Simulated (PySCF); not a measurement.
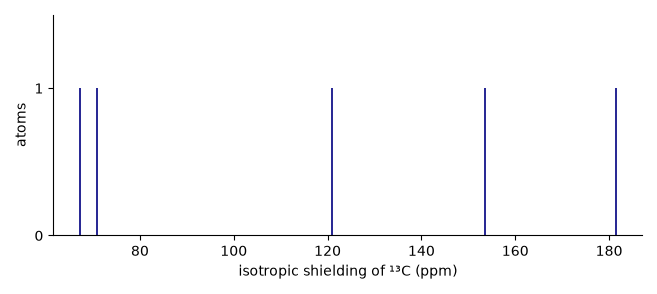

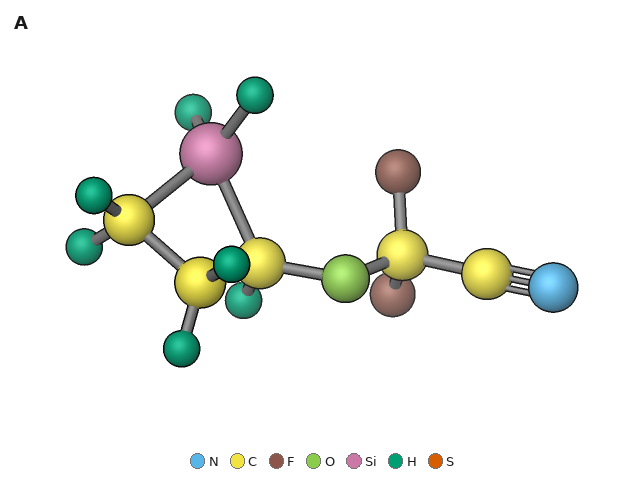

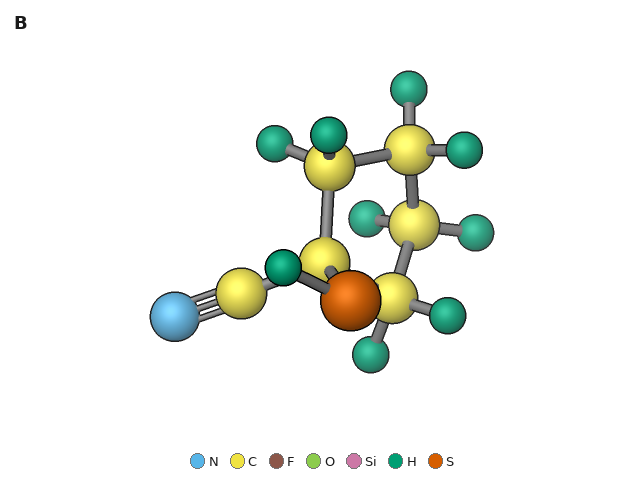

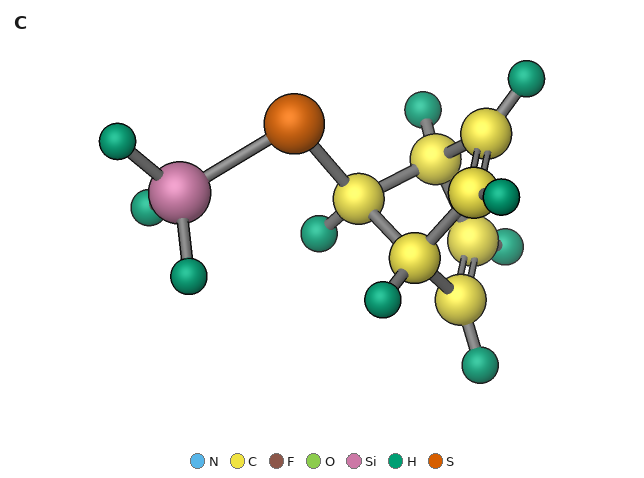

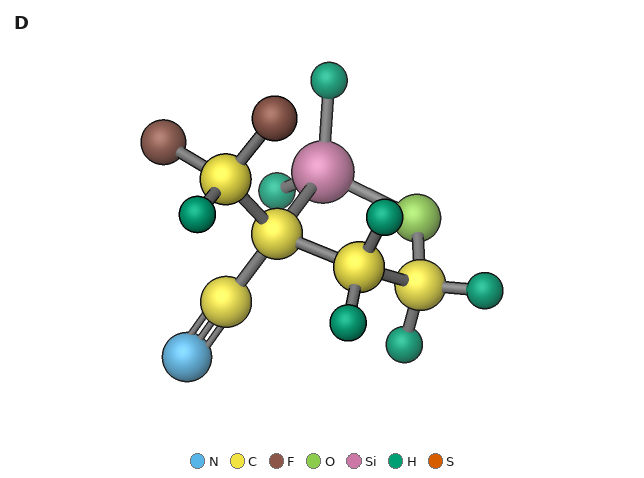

The sticks are computed shieldings of one of the molecules, for one fixed geometry (PBE0-D3(BJ)/def2-SVP) with near-equal lines merged to their mean. Low shielding means a high chemical shift. Method: GIAO PBE0/pcSseg-1 NMR shielding, non-relativistic, IEF-PCM acetonitrile (PySCF 2.14.0).

> Match the spectrum to a structure.

A, `N#CC(F)(F)O[C@H]1CC[SiH2]1`. Its 5 C atoms give lines at 67.2, 70.9, 120.9, 153.6, 181.4 ppm.

Time and hardware: 4 timed runs behind this (PBE0/pcSseg-1 NMR shielding; inputs of 17 to 19 atoms) took 26 to 61 s of wall time each, on one thread of various AMD EPYC, Arm Neoverse and Intel Xeon processors. The hosts were shared, so the times are rough.
